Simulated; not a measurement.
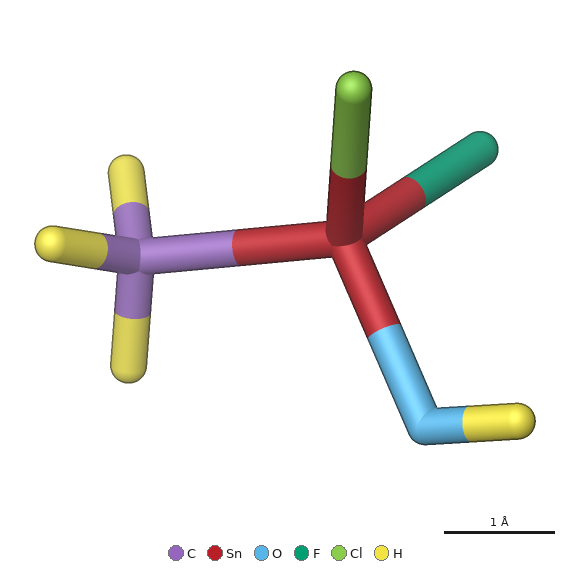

The structure as it stands in the input.

Input:

```yaml
crystal:
  periodic: [false, false, false]
  atoms:
    - {symbol: C, position_ang: [-1.481252, 0.001136, -0.285492]}
    - {symbol: Sn, position_ang: [0.614561, 0.107788, -0.110384]}
    - {symbol: O, position_ang: [1.262166, -0.859655, 1.440821]}
    - {symbol: F, position_ang: [1.463408, -0.698610, -1.624543]}
    - {symbol: Cl, position_ang: [1.503131, 2.243308, -0.070405]}
    - {symbol: H, position_ang: [-1.922349, 0.886844, 0.168157]}
    - {symbol: H, position_ang: [-1.737591, -0.048001, -1.342432]}
    - {symbol: H, position_ang: [-1.823718, -0.895987, 0.228316]}
    - {symbol: H, position_ang: [2.210145, -0.783124, 1.578763]}
basis:
  gaussian: {orbitals: def2-SVP}
magnetization: {spin_polarized: true, initial_magnetization: 0}
hamiltonian: {xc: {name: BLYP}, dispersion: d3bj}
md: {timestep: 0.5 fs, n_steps: 50, ensemble: nvt_nose_hoover, temperature: 1000, initial_velocities: maxwell_boltzmann, seed: 233}
```

It was started with:

```sh
dft run in.yaml --threads 4 --pin off --events-out ev --progress --plain --max-ram 10444MiB
```

Result (its end):

```
mean field -24210.70114303 eV, -889.7268564039 hartree, gradient 1.3e-5 eV, S^2 0.000000; 1 other end points of the search recorded, 0 dependent functions left out
the calculation of the forces begins
reference -24210.70149677 eV, -889.7268694034 hartree; 33, 33 occupied and 73, 73 virtual orbitals, 1167 factors
md step    50: t =    25.00 fs  T =   628.8 K  F+E_penalty+E_count = -24211.10657655 eV  E_kin = 0.568951 eV  conserved = -24210.54945606 eV  (33 SCF iters, 3 dispersion substeps)
Total energy: -24211.10693028 eV, -889.7417688103 hartree
Atom 0 at    -1.544699     0.161693    -0.217977 Å, force     0.270808    -0.016619    -1.352715 eV/Å
Atom 1 at     0.618902     0.111963    -0.097367 Å, force     1.566467    -1.475419     0.306249 eV/Å
Atom 2 at     1.276280    -1.130273     1.416681 Å, force    -0.427550     0.107980    -0.074868 eV/Å
Atom 3 at     1.607868    -0.772361    -1.623637 Å, force    -0.731303     0.515453     0.740854 eV/Å
Atom 4 at     1.437096     2.330107    -0.150701 Å, force     0.140016     0.267777     0.112075 eV/Å
Atom 5 at    -1.833113     1.003744     0.399028 Å, force    -0.226897     0.652940     0.312350 eV/Å
Atom 6 at    -1.846752     0.307927    -1.306790 Å, force     0.254769    -0.211196     1.029791 eV/Å
Atom 7 at    -1.902594    -0.763750     0.220746 Å, force    -0.324734    -0.608944     0.070193 eV/Å
Atom 8 at     1.929372    -1.160365     2.172334 Å, force    -0.521575     0.768027    -1.143928 eV/Å
Dipole moment:    -0.643095     0.075248     0.394647 e Å
```

The run converged.

The run behind this (9 atoms in its input) needed 83 s of wall time on 4 threads of Arm Neoverse V2. The host was shared, and the program was a development build.
